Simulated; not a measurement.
**Run report: C6H15N, single-point calculation**

C6H15N, SMILES CC(C)NC(C)C, set up with UKS B3LYP-D3/STO-3G.

The geometry comes from this level: PBE0-D4/def2-TZVP.

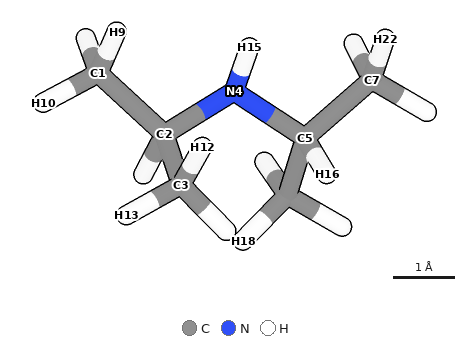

*The input geometry (stick view, seen at a tilt; atoms are numbered from 1 in the order of the input).*

Bond lengths as drawn: C–C 1.52 to 1.53 Å, C–H 1.09 to 1.10 Å, C–N 1.45 to 1.46 Å and H–N 1.01 Å.

The input
```yaml
crystal:
  periodic: [false, false, false]
  atoms:
    - {symbol: C, position_ang: [0.770687, -2.112648, -1.225846]}
    - {symbol: C, position_ang: [0.149735, -0.747769, -0.988385]}
    - {symbol: C, position_ang: [0.769294, 0.298999, -1.910245]}
    - {symbol: N, position_ang: [0.251115, -0.445067, 0.431575]}
    - {symbol: C, position_ang: [-0.291019, 0.819957, 0.900460]}
    - {symbol: C, position_ang: [-1.796623, 0.864964, 0.702439]}
    - {symbol: C, position_ang: [0.063283, 0.971145, 2.368829]}
    - {symbol: H, position_ang: [0.306994, -2.861414, -0.581509]}
    - {symbol: H, position_ang: [1.843393, -2.090602, -1.003919]}
    - {symbol: H, position_ang: [0.655882, -2.422544, -2.266705]}
    - {symbol: H, position_ang: [-0.917625, -0.821806, -1.225945]}
    - {symbol: H, position_ang: [1.839551, 0.406031, -1.704669]}
    - {symbol: H, position_ang: [0.656542, 0.009135, -2.958186]}
    - {symbol: H, position_ang: [0.303537, 1.279220, -1.787938]}
    - {symbol: H, position_ang: [1.222498, -0.516693, 0.714807]}
    - {symbol: H, position_ang: [0.144278, 1.680793, 0.362739]}
    - {symbol: H, position_ang: [-2.265965, 0.012602, 1.200963]}
    - {symbol: H, position_ang: [-2.073280, 0.836223, -0.353631]}
    - {symbol: H, position_ang: [-2.206662, 1.785526, 1.123916]}
    - {symbol: H, position_ang: [-0.309552, 1.918430, 2.764135]}
    - {symbol: H, position_ang: [-0.372561, 0.153724, 2.948856]}
    - {symbol: H, position_ang: [1.147198, 0.951694, 2.516857]}
basis:
  gaussian: {orbitals: STO-3G}
magnetization: {spin_polarized: true, initial_magnetization: 0}
hamiltonian: {xc: {name: B3LYP-D3}}
output: {forces: true}
```

Launch command:
```bash
dft run in.yaml --threads 2 --pin off --events-out ev --progress --plain --max-ram 22528MiB --backend cpu
```

What the program printed
```
Error: YAML parse error: error: line 29 column 19: hamiltonian.xc: no functional is named "B3LYP-D3"; the names, which are not case-sensitive, are SVWN5, SPW92, PBE, PBE0, PBEsol, revPBE, revPBE0, RPBE, rPW86-PBE, HSE06, wPBEh, LC-wPBE, HISS, HF, BLYP, B3LYP, B3LYP5, BHLYP, CAM-B3LYP, r2SCAN, r2SCANh, r2SCAN0, r2SCAN50, B97, wB97, wB97X, wB97X-V, B97M-V, wB97M-V, B2PLYP, B2GP-PLYP, PBE0-DH, PBE-QIDH
  --> <input>:29:19
   |
27 |   gaussian: {orbitals: STO-3G}
28 | magnetization: {spin_polarized: true, initial_magnetization: 0}
29 | hamiltonian: {xc: {name: B3LYP-D3}}
   |                   ^ hamiltonian.xc: no functional is named "B3LYP-D3"; the names, which are not case-sensitive, are SVWN5, SPW92, PBE, PBE0, PBEsol, revPBE, revPBE0, RPBE, rPW86-PBE, HSE06, wPBEh, LC-wPBE, HISS, HF, BLYP, B3LYP, B3LYP5, BHLYP, CAM-B3LYP, r2SCAN, r2SCANh, r2SCAN0, r2SCAN50, B97, wB97, wB97X, wB97X-V, B97M-V, wB97M-V, B2PLYP, B2GP-PLYP, PBE0-DH, PBE-QIDH
30 | output: {forces: true}
   |
```

Outcome

```csv
quantity,value
outcome,refused by the program
hardware,"2 CPU threads, shared host"
```

What went wrong

The input was spoiled on purpose: method. The program refused the input: “YAML parse error: error: line 29 column 19: hamiltonian.xc: no functional is named "B3LYP-D3" …”

Cost: the run behind this (22 atoms in its input) lasted 0.06 s of wall time on 2 threads of AMD EPYC 7R13. The machine was shared, and the program was a development build.
